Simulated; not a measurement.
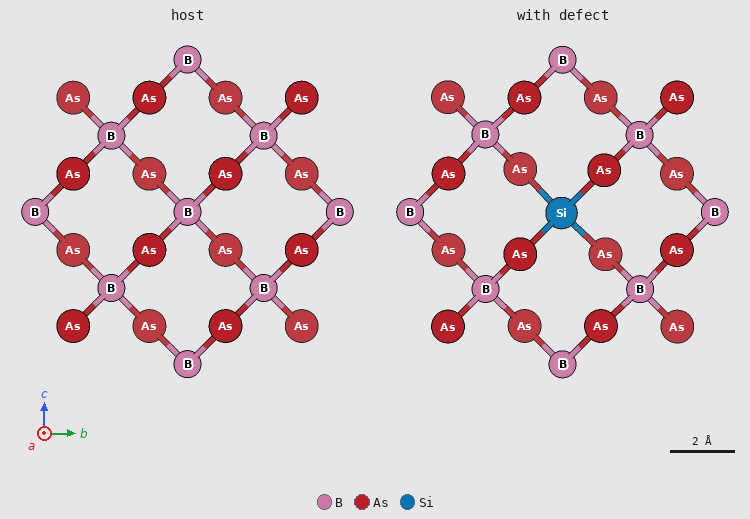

Left: perfect BAs. Right: the same region with one point defect, after relaxing the atoms in a supercell of 64 sites. The picture is a ball-and-stick view of the atoms within 5.4 Å of one point, in a slice 3.4 Å thick across the line of sight, seen along the a axis.

All numbers below come from DFT, PBEsol, PAW, plane waves. Settings: plane-wave cutoff 420 eV; k-point mesh 1 × 1 × 1; mesh shifted by (0.25, 0.25, 0.25); no spin polarisation. Fermi-Dirac smearing of 0.01 eV. A uniform background neutralises the charged cell. The axes drawn are those of the host's conventional cell.

> What kind of defect was made?

A boron atom is replaced by silicon.

The charge state of the cell is −1.

> What does the relaxation do around it?

In the host the B atom has 4 As at 2.06 Å; the Si atom ends with 4 As at 2.29 to 2.32 Å. Of the host's atoms, an arsenic atom moves furthest from its site, by 0.24 Å. The Si atom itself moves 0.06 Å from where it was put.

Limits of the set-up: the cell is charged, on a uniform background, and energies carry no finite-size correction.

The PBEsol relaxation behind this (64 atoms in its input) took 4.4 s of wall time on one NVIDIA GB200 GPU, with 8 threads of Arm Neoverse V2. The machine was shared, so the time is rough. The program was a development build.
